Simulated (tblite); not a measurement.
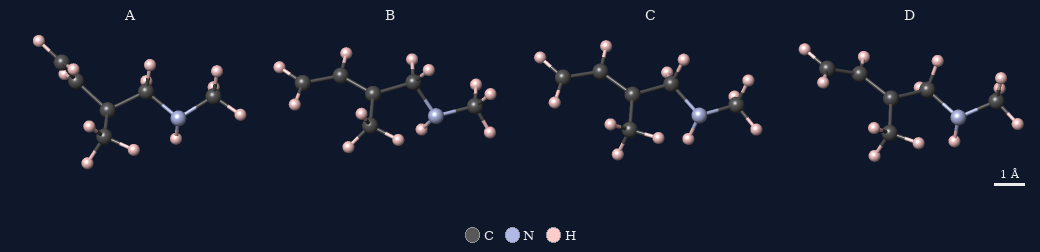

4 geometries from one relaxation of C6H12N (multiplicity 2), in shuffled order. A ball-and-stick model, seen at a tilt.

These are results of GFN2-xTB geometry optimisation, gas phase (tblite 0.8.0), not measurements. 

> Put them in the order of the run, from the start to the converged end.

A, D, C, B. They are steps 0, 31, 92, 198, at +1.258 eV, +0.223 eV, +0.034 eV relative to the last. An H atom moves most after the best rigid fit: 1.97 Å. Largest moves by element: H 1.97 Å, C 1.11 Å, N 0.24 Å. Some distances before and after: C–C 1.483 → 1.387 Å, C–H 1.136 → 1.086 Å, C–C 1.330 → 1.367 Å, C–H 1.133 → 1.105 Å. Among the angles between lasting bonds that change: C–C–C 109.8° → 120.8°, C–C–H 118.7° → 110.6°, H–C–H 101.9° → 109.2°. After 198 geometry steps the energy has fallen by 1.258 eV. Cost: 3.6 s on 1 thread of Intel(R) Xeon(R) Processor @ 2.50GHz (shared host).
